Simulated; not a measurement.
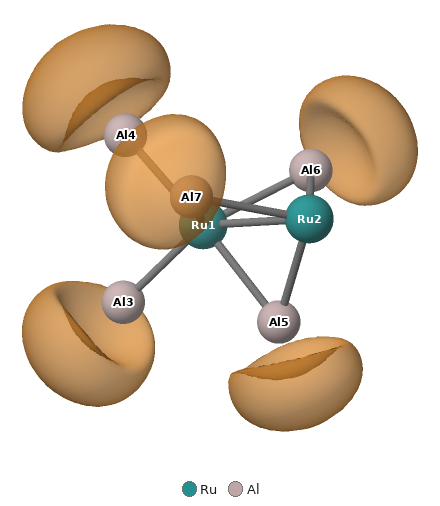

*Al5Ru2 (charge −1, quintet). Isosurface of the electron localisation function at 0.85 (orange), seen at a tilt. Only the valence region is drawn (cores and ρ < 0.01 e/Å³ removed).*

Geometry: PBE-D4/def2-SVPD; ⟨S²⟩ = 6.11, above the pure value of 6.00; core potentials replace the inner electrons of Ru.

Method: UKS PBE0-D4/def2-TZVPD.

```xyz
7

Ru   -0.0463   -0.5162   -0.0010
Ru    0.3039    2.1129   -0.4654
Al    0.9550   -2.3499    1.1122
Al   -2.1415   -1.6133    0.1611
Al    2.1432    0.6833    0.0331
Al   -0.2031    0.4608   -2.2397
Al   -1.0113    1.2224    1.3998
```

### Identify the bonds, lone pairs and shells in this picture.

At this value the surface marks out five lobes on Al, pointing away from the bonds (non-bonding electrons).

Values along some short contacts:
Al–Ru (2.37 Å): the ELF is about 0.40 at the midpoint. Ru–Ru (2.69 Å): the ELF is about 0.35 at the midpoint.

Run time: the PBE0-D4/def2-TZVPD single point behind this (7 atoms in its input) took 21 s of wall time on 4 threads of AMD EPYC 9R45. The command was `dft run in.yaml --threads 4 --pin off --events-out ev --progress --plain --max-ram 4787MiB`. The host was shared, so the time is rough. The program was a development build.
